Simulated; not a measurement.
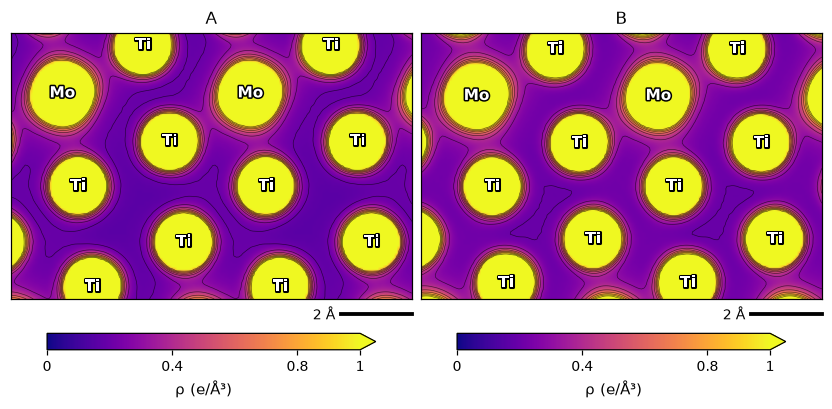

Ti4Mo. The valence electron density of two cells that differ in size, on the (101) plane of each (indices in the axes of the calculation cell), at one length scale and on one colour scale: A has 16.4 Å³ an atom and B 14.9.

Space group I4/m; a generated structure, not necessarily the stable one; computed without spin polarisation.

All numbers below come from DFT PBE, scalar-relativistic, plane waves, PAW.

The larger cell:

```
CELL_PARAMETERS angstrom
-3.58573 3.58573 1.59317
3.58573 -3.58573 1.59317
3.58573 3.58573 -1.59317
ATOMIC_POSITIONS crystal
Ti 0.21785 0.59070 0.80855
Ti 0.59070 0.78215 0.37285
Ti 0.40930 0.21785 0.62715
Ti 0.78215 0.40930 0.19145
Mo 0.00000 0.00000 0.00000
```

The smaller cell: a = 5.140 Å, b = 5.140 Å, c = 5.140 Å, α = 95.19°, β = 95.19°, γ = 144.98°.

**What changes from the larger cell to the smaller?**

From the larger cell to the smaller, the shortest Ti–Ti contact goes from 2.82 to 2.74 Å, and the density at its midpoint from 0.19 to 0.22 e/Å³; Ti–Mo goes from 2.66 to 2.60 Å, and the density at its midpoint from 0.34 to 0.37 e/Å³; the pressure goes from 3.8 to 19 GPa.

Timing: of two timed runs behind this (PBE fixed-volume relaxation; inputs of 5 atoms), the shorter took 47 s of wall time and the longer 52 s, on one thread of Intel Xeon 6975P-C (Granite Rapids). Launch command: `dft run input.yaml --threads 1 --pin off --max-ram 2560MiB --backend cpu --events-out ev --progress --plain --runs-dir out`. The hosts were shared, and the program was a development build.
